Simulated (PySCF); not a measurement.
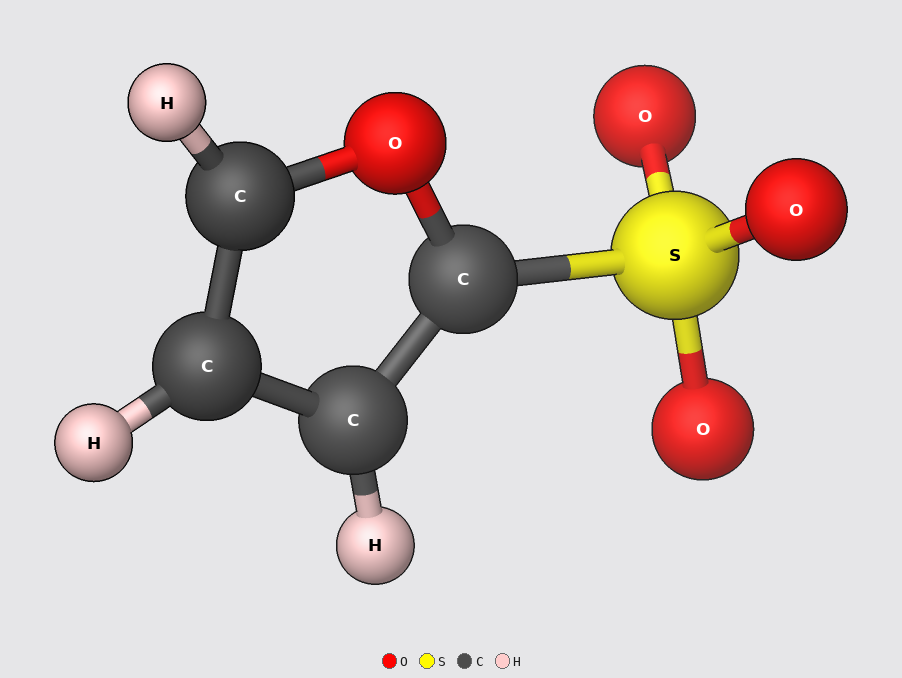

Charge −1, singlet. The computed structure is the end point of a GFN2-xTB optimisation. No frequency run is at hand to confirm it as a minimum. Method: PBE0/def2-SVPD, gas phase (PySCF 2.14.0).

Computed properties:

The species is C4H3O4S(-) (`O=S(=O)([O-])c1ccco1`).
- HOMO energy (Kohn–Sham orbital): −2.70 eV
- mean static polarisability: 84.0 bohr³

Time and hardware: the TDDFT PBE0/def2-SVPD run behind this (12 atoms in its input) needed 46 s of wall time on one thread (processor not recorded).
